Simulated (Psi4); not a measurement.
**CH7AlSi: molecular dynamics (part 1 of 2)**

CH7AlSi, SMILES [CH3][AlH][SiH3], computed with B3LYP/def2-TZVP, RKS (Psi4 1.11).

The geometry comes from this level: PBE0-D4/def2-TZVP.

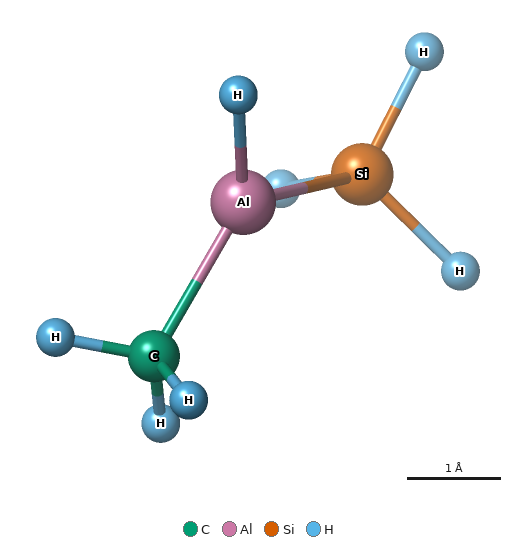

**Figure 1.** The structure as given in the input (ball-and-stick view, seen at a tilt). Sticks mark near contacts.

## The input (run.py)
```python
import numpy as np
from ase.calculators.psi4 import Psi4
from ase.io import read
from ase import units
from ase.md.velocitydistribution import MaxwellBoltzmannDistribution, Stationary
from ase.md.verlet import VelocityVerlet

atoms = read('ch7alsi.xyz')
calc = Psi4(atoms=atoms, method='b3lyp', basis='def2-TZVP', memory='1600MB', num_threads=1, charge=0, multiplicity=1, label='ch7alsi')
atoms.calc = calc

MaxwellBoltzmannDistribution(atoms, temperature_K=600.0, rng=np.random.default_rng(12))
Stationary(atoms)
dyn = VelocityVerlet(atoms, 1.0 * units.fs)
def show():
    ep, ek = atoms.get_potential_energy(), atoms.get_kinetic_energy()
    print(f'step {dyn.nsteps:3d}  Epot {ep:14.6f}  Ekin {ek:9.6f}  Etot {ep + ek:14.6f} eV  T {atoms.get_temperature():7.1f} K')
dyn.attach(show)
dyn.run(15)
```

## File ch7alsi.xyz
```
10
CH7AlSi
C     -1.428400     0.967200    -0.792400
Al     0.409100     0.309500    -0.720900
Si     1.161700    -1.107300     1.145400
H     -1.909200     0.659300    -1.727500
H     -2.050600     0.624100     0.036600
H     -1.438000     2.063000    -0.790400
H      1.416900     0.709200    -1.887700
H      0.334900    -2.347600     1.241000
H      1.000200    -0.395000     2.448500
H      2.586600    -1.533600     1.050400
```

Machine: 1 thread of Intel Xeon @ 2.50GHz (Skylake/Cascade Lake), 160 GiB of memory available, shared host.

Launch command:
```bash
python run.py
```

## What the program printed
```
gradient() will perform analytic gradient computation.

   => Loading Basis Set <=

    Name: DEF2-TZVP
    Role: ORBITAL
    Keyword: BASIS

         ---------------------------------------------------------
                                   SCF
                              RKS Reference
                        1 Threads,   1525 MiB Core
         ---------------------------------------------------------

  ==> Geometry <==

    Molecular point group: c1
    Full point group: C1

    Geometry (in Angstrom), charge = 0, multiplicity = 1:

       Center              X                  Y                   Z               Mass
    ------------   -----------------  -----------------  -----------------  -----------------
         C           -1.763189560305     1.187533942982    -0.762333102115    12.000000000000
         AL           0.087859503680     0.521313541609    -0.790678721047    26.981538530000
         SI           0.755621383249    -1.062607915901     1.093548717601    27.976926534650
         H           -2.018671766735     1.193924829660    -1.821740493986     1.007825032230
         H           -2.600217984083     0.906494579771    -0.101820438536     1.007825032230
         H           -1.642134774915     2.305755316338    -0.665026906130     1.007825032230
         H            1.115857632100     1.131952137279    -1.890465125083     1.007825032230
         H            0.012248529841    -2.354815996170     1.126622007363     1.007825032230
         H            0.614281698612    -0.432253730285     2.439804638398     1.007825032230
         H            2.184626582021    -1.349767400564     0.801092541142     1.007825032230

  Running in c1 symmetry.

  Rotational constants: A =      0.48578  B =      0.08959  C =      0.07868 [cm^-1]
  Rotational constants: A =  14563.27390  B =   2685.70161  C =   2358.66339 [MHz]
  Nuclear repulsion =  125.737190593360836

  Charge       = 0
  Multiplicity = 1
  Electrons    = 40
  Nalpha       = 20
  Nbeta        = 20

  ==> Algorithm <==

  SCF Algorithm Type is DF.
  DIIS enabled.
  MOM disabled.
  Fractional occupation disabled.
  Guess Type is SAD.
  Energy threshold   = 1.00e-08
  Density threshold  = 1.00e-08
  Integral threshold = 1.00e-12

  ==> Primary Basis <==

  Basis Set: DEF2-TZVP
    Blend: DEF2-TZVP
    Number of shells: 65
    Number of basis functions: 147
    Number of Cartesian functions: 162
    Spherical Harmonics?: true
    Max angular momentum: 3

  ==> DFT Potential <==

   => LibXC <=

    Version 7.1.2

   => Composite Functional: B3LYP <=

    B3LYP Hyb-GGA Exchange-Correlation Functional

    Deriv               =              1
    GGA                 =           TRUE
    Meta                =          FALSE

    Exchange Hybrid     =           TRUE
    MP2 Hybrid          =          FALSE

   => Exchange Functionals <=

    0.0800   Slater exchange
    0.7200         Becke 88

   => Exact (HF) Exchange <=

    0.2000               HF

   => Correlation Functionals <=

    0.1900   Vosko, Wilk & Nusair (VWN5_RPA)
    0.8100   Lee, Yang & Parr

   => LibXC Density Thresholds  <==

    XC_HYB_GGA_XC_B3LYP:  1.00E-15

   => Molecular Quadrature <=

    Radial Scheme          =       TREUTLER
    Pruning Scheme         =           NONE
    Nuclear Scheme         =       TREUTLER

    Blocking Scheme        =         OCTREE
    BS radius alpha        =              1
    Pruning alpha          =              1
    Radial Points          =             75
    Spherical Points       =            302
    Total Points           =         217082
    Total Blocks           =           1651
    Max Points             =            256
    Max Functions          =            141
    Weights Tolerance      =       1.00E-15

   => Loading Basis Set <=

    Name: (DEF2-TZVP AUX)
    Role: JKFIT
    Keyword: DF_BASIS_SCF

  ==> Integral Setup <==

  DFHelper Memory: AOs need 0.076 GiB; user supplied 0.452 GiB.
  SCF_SUBTYPE=INCORE selected. In-core MEM_DF algorithm will be used.
  Using in-core AOs.

  ==> MemDFJK: Density-Fitted J/K Matrices <==

    J tasked:                   Yes
    K tasked:                   Yes
    wK tasked:                   No
    Memory [MiB]:               462
    Algorithm:                 Core
    Schwarz Cutoff:           1E-12
    Mask sparsity (%):       5.1738
    Fitting Condition:        1E-10

   => Auxiliary Basis Set <=

  Basis Set: (DEF2-TZVP AUX)
    Blend: DEF2-UNIVERSAL-JKFIT
    Number of shells: 143
    Number of basis functions: 457
    Number of Cartesian functions: 539
    Spherical Harmonics?: true
    Max angular momentum: 4

  Cached 100.0% of DFT collocation blocks in 0.666 [GiB].

  Minimum eigenvalue in the overlap matrix is 1.5486410993E-03.
  Reciprocal condition number of the overlap matrix is 2.2165568723E-04.
    Using symmetric orthogonalization.

  ==> Pre-Iterations <==

  SCF Guess: Superposition of Atomic Densities via on-the-fly atomic UHF (no occupation information).

   -------------------------
    Irrep   Nso     Nmo
   -------------------------
     A        147     147
   -------------------------
    Total     147     147
   -------------------------

  ==> Iterations <==

                           Total Energy        Delta E     RMS |[F,P]|

   @DF-RKS iter SAD:  -573.47831227683457   -5.73478e+02   0.00000e+00
   @DF-RKS iter   1:  -573.91724228131136   -4.38930e-01   6.09688e-03 DIIS/ADIIS
   @DF-RKS iter   2:  -573.65853921799555    2.58703e-01   6.73817e-03 DIIS/ADIIS
   @DF-RKS iter   3:  -574.28312906328028   -6.24590e-01   9.94298e-04 DIIS/ADIIS
   @DF-RKS iter   4:  -574.29552907051936   -1.24000e-02   2.74323e-04 DIIS/ADIIS
   @DF-RKS iter   5:  -574.29625050934305   -7.21439e-04   4.89603e-05 DIIS
   @DF-RKS iter   6:  -574.29627355789103   -2.30485e-05   9.12232e-06 DIIS
   @DF-RKS iter   7:  -574.29627457180618   -1.01392e-06   2.35888e-06 DIIS
   @DF-RKS iter   8:  -574.29627466888496   -9.70788e-08   3.93292e-07 DIIS
   @DF-RKS iter   9:  -574.29627467147145   -2.58649e-09   5.76691e-08 DIIS
   @DF-RKS iter  10:  -574.29627467153341   -6.19593e-11   1.56704e-08 DIIS
   @DF-RKS iter  11:  -574.29627467153898   -5.57066e-12   4.66033e-09 DIIS
  Energy and wave function converged.

  ==> Post-Iterations <==

   Electrons on quadrature grid:
      Ntotal   =   40.0000036959 ; deviation = 3.696e-06

    Orbital Energies [Eh]
    ---------------------

    Doubly Occupied:

       1A    -66.092224     2A    -56.025753     3A    -10.150586
       4A     -5.256151     5A     -4.133519     6A     -3.613940
       7A     -3.613825     8A     -3.613339     9A     -2.691610
      10A     -2.683757    11A     -2.682213    12A     -0.682431
      13A     -0.526655    14A     -0.417365    15A     -0.385669
      16A     -0.377362    17A     -0.346125    18A     -0.343607
      19A     -0.299697    20A     -0.250444

    Virtual:

      21A     -0.069917    22A     -0.005257    23A      0.008323
      24A      0.038928    25A      0.050651    26A      0.054532
      27A      0.084980    28A      0.088802    29A      0.093642
      30A      0.107044    31A      0.135465    32A      0.147445
      33A      0.149206    34A      0.159322    35A      0.166025
      36A      0.192275    37A      0.206007    38A      0.223610
      39A      0.224631    40A      0.240033    41A      0.258062
      42A      0.274656    43A      0.310598    44A      0.323997
      45A      0.330188    46A      0.337009    47A      0.343824
      48A      0.359103    49A      0.375000    50A      0.415498
      51A      0.420954    52A      0.445526    53A      0.452031
      54A      0.467770    55A      0.530930    56A      0.547743
      57A      0.564609    58A      0.596900    59A      0.628973
      60A      0.692354    61A      0.707574    62A      0.756953
      63A      0.761409    64A      0.773594    65A      0.775426
      66A      0.786482    67A      0.825175    68A      0.845467
      69A      0.858274    70A      0.876472    71A      0.900424
      72A      0.935936    73A      0.948337    74A      0.978380
      75A      1.012970    76A      1.014511    77A      1.054693
      78A      1.059655    79A      1.081113    80A      1.101382
      81A      1.106687    82A      1.118077    83A      1.149277
      84A      1.187718    85A      1.226350    86A      1.307345
      87A      1.331401    88A      1.365004    89A      1.371711
      90A      1.407905    91A      1.512129    92A      1.535556
      93A      1.548133    94A      1.578472    95A      1.601802
      96A      1.774708    97A      1.789227    98A      1.832789
      99A      1.857256   100A      1.869997   101A      1.892154
     102A      1.907381   103A      1.951891   104A      1.976339
     105A      1.991817   106A      1.997412   107A      2.033535
     108A      2.042151   109A      2.156450   110A      2.199015
     111A      2.217190   112A      2.276265   113A      2.291285
     114A      2.302488   115A      2.337320   116A      2.339424
     117A      2.366527   118A      2.485426   119A      2.517270
     120A      2.530677   121A      2.633762   122A      2.671133
     123A      2.740865   124A      2.819624   125A      2.847469
     126A      2.929311   127A      3.047745   128A      3.110755
     129A      3.143177   130A      3.211570   131A      3.283276
     132A      3.357042   133A      3.484482   134A      3.554522
     135A      3.578978   136A      4.085285   137A      4.225859
     138A      4.365571   139A      6.153733   140A      6.188389
     141A      6.226338   142A      7.577103   143A      9.166753
     144A      9.361777   145A      9.508736   146A     10.450791
     147A     22.114852

    Final Occupation by Irrep:
              A
    DOCC [    20 ]
    NA   [    20 ]
    NB   [    20 ]

  @DF-RKS Final Energy:  -574.29627467153898

   => Energetics <=

    Nuclear Repulsion Energy =            125.7371905933608360
    One-Electron Energy =               -1044.2751742088016726
    Two-Electron Energy =                 382.6463675182361044
    DFT Exchange-Correlation Energy =     -38.4046585743343627
    Empirical Dispersion Energy =           0.0000000000000000
    VV10 Nonlocal Energy =                  0.0000000000000000
    Total Energy =                       -574.2962746715389812

Computation Completed

Properties will be evaluated at   0.000000,   0.000000,   0.000000 [a0]

Properties computed using the SCF density matrix

 Multipole Moments:

 ------------------------------------------------------------------------------------
     Multipole            Electronic (a.u.)      Nuclear  (a.u.)        Total (a.u.)
 ------------------------------------------------------------------------------------

 L = 1.  Multiply by 2.5417464519 to convert [e a0] to [Debye]
 Dipole X            :          2.0013009           -2.2530723           -0.2517714
 Dipole Y            :         -0.6129126            0.8070238            0.1941112
 Dipole Z            :         -0.9040602            0.6525721           -0.2514881
 Magnitude           :                                                    0.4053569

 ------------------------------------------------------------------------------------

	total time  =         11 seconds =       0.18 minutes

         ------------------------------------------------------------
                                   SCF GRAD
         ------------------------------------------------------------

  ==> Geometry <==

    Molecular point group: c1
    Full point group: C1

    Geometry (in Angstrom), charge = 0, multiplicity = 1:

       Center              X                  Y                   Z               Mass
    ------------   -----------------  -----------------  -----------------  -----------------
         C           -1.763189560305     1.187533942982    -0.762333102115    12.000000000000
         AL           0.087859503680     0.521313541609    -0.790678721047    26.981538530000
         SI           0.755621383249    -1.062607915901     1.093548717601    27.976926534650
         H           -2.018671766735     1.193924829660    -1.821740493986     1.007825032230
         H           -2.600217984083     0.906494579771    -0.101820438536     1.007825032230
         H           -1.642134774915     2.305755316338    -0.665026906130     1.007825032230
         H            1.115857632100     1.131952137279    -1.890465125083     1.007825032230
         H            0.012248529841    -2.354815996170     1.126622007363     1.007825032230
         H            0.614281698612    -0.432253730285     2.439804638398     1.007825032230
         H            2.184626582021    -1.349767400564     0.801092541142     1.007825032230

  Nuclear repulsion =  125.737190593360836

  ==> Basis Set <==

  Basis Set: DEF2-TZVP
    Blend: DEF2-TZVP
    Number of shells: 65
    Number of basis functions: 147
    Number of Cartesian functions: 162
    Spherical Harmonics?: true
    Max angular momentum: 3

  ==> DFJKGrad: Density-Fitted SCF Gradients <==

    Gradient:                    1
    J tasked:                  Yes
    K tasked:                  Yes
    wK tasked:                  No
    Integrals threads:           1
    Memory [MiB]:             1144
    Schwarz Cutoff:          1E-12
    Fitting Condition:       1E-10

   => Auxiliary Basis Set <=
```

The Psi4 run behind this (10 atoms in its input) took 4.5 min (wall time) on one thread of Intel Xeon Platinum 8259CL (Skylake/Cascade Lake). The machine was shared with other jobs, which can slow a run.
